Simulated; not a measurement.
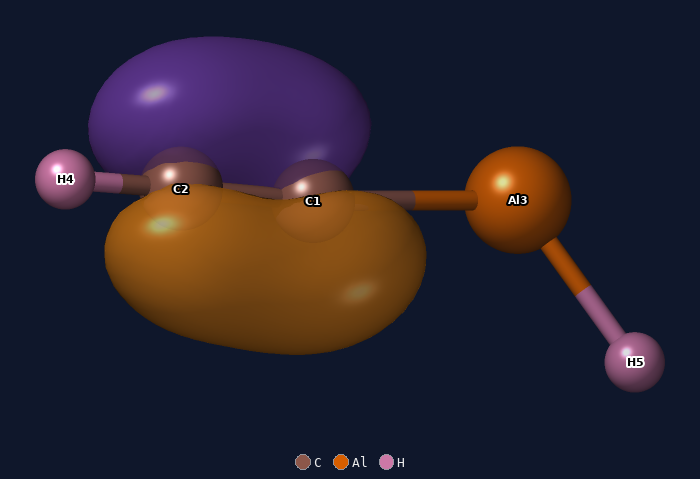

*C$_{2}$H$_{2}$Al (SMILES C#[C][AlH]) (doublet). The HOMO (β) at ±0.2 Å⁻³ᐟ² (orange and purple are the two phases), seen at a tilt.*

Geometry: B3LYP-D4/def2-TZVP.

These are results of isolated molecule in a Gaussian basis; Kohn-Sham density functional theory, functional PBE0, not measurements.

Input

```
crystal:
  periodic: [false, false, false]
  atoms:
    - symbol: C
      position_ang: [-1.223059, 1.480940, 1.065094]
    - symbol: C
      position_ang: [-1.148380, 2.632420, 1.438712]
    - symbol: Al
      position_ang: [-1.424768, -0.274533, 0.332974]
    - symbol: H
      position_ang: [-1.075989, 3.638800, 1.778400]
    - symbol: H
      position_ang: [-0.834763, -1.497031, 1.167895]
basis:
  gaussian: {orbitals: def2-TZVPD}
total_charge: 0
magnetization: {spin_polarized: true, initial_magnetization: 1}
hamiltonian: {xc: pbe0}
output: {forces: true, orbitals: {seedname: orbitals}}
```

Run with:

```sh
dft run input.yaml --threads 2 --pin off --max-ram 4350MiB --events-out events.jsonl --progress --plain --runs-dir runs
```

Q: Describe this orbital and give its energy.

A: It lies mainly on C1 (about 45 %) and C2 (about 45 %); it is symmetric in the molecular plane (an in-plane orbital: σ, lone-pair or in-plane π type). Its energy is −8.23 eV.

Cost: the run behind this (5 atoms in its input) took 1.8 s on 2 threads of Intel Xeon 6975P-C (Granite Rapids). The host was shared, so the time is rough. The program was a development build.
